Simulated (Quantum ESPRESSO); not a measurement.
# Band gap under strain: blue phosphorene monolayer

Runs of a blue phosphorene monolayer, by PBE in Quantum ESPRESSO; each point is a run of its own.

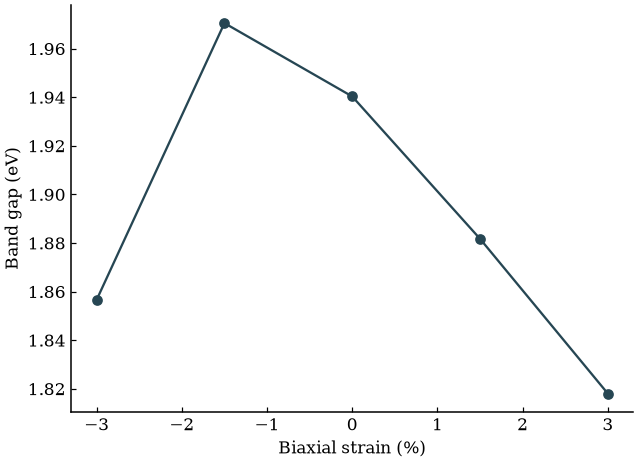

The gap is 1.94 eV in the starting cell, from which the strain counts, 1.86 eV at −3 % and 1.82 eV at +3 %. It is widest at -1.5 %. The gaps are taken between the mesh's k-points, so a finer mesh can make them a little smaller.

| Biaxial strain (%) | Band gap (eV) |
| --- | --- |
| −3 | 1.86 |
| −1.5 | 1.97 |
| 0 | 1.94 |
| 1.5 | 1.88 |
| 3 | 1.82 |

Values given without a source come from calculations.

Run time: 96 s on 2 MPI ranks of Intel Xeon Platinum 8488C (Sapphire Rapids), shared host (Quantum ESPRESSO, whole script of 5 runs, PBE, P, k-mesh 12×12×1, cutoff 40 Ry).

[This study's Quantum ESPRESSO runs used version 7.5.]
